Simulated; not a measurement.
# Layer-resolved density of states of P/Zr(0001)

The density of states of P/Zr(0001), projected onto the atoms of each layer (PBE, 6 × 6 k-points in the plane). Symbols along the top name the layers, the dashed line is the Fermi level. The brightest or darkest 1 % of values share one colour.

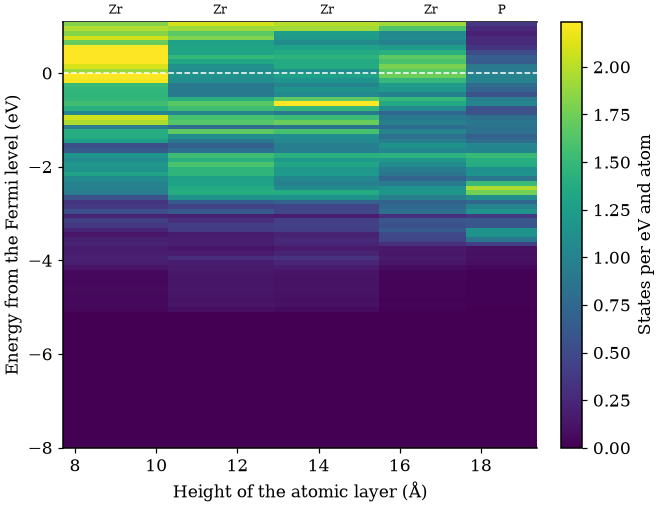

The filled P states in this window gather around −2.2 eV: 50 % of them lie within 0.75 eV of it. Within 1 eV of the Fermi level the Zr layer at 9.0 Å has the most states, 1.88 per eV and atom, and the P layer at 18.5 Å the fewest, 0.65. There is one P atom to 18.1 Å² of surface. P sits on the upper face alone, in fcc hollows; whether it would rather sit elsewhere isn't told here. The lower face is bare. Only some of the empty bands were computed, so the map stops below the last of them and may lack states near its top.

Run time: 4.6 min on 4 threads of Arm Neoverse V2, shared host (relaxation of atoms and DOS, PBE, Zr8P, 18 atoms, k-mesh 6×6×1, cutoff 420 eV).
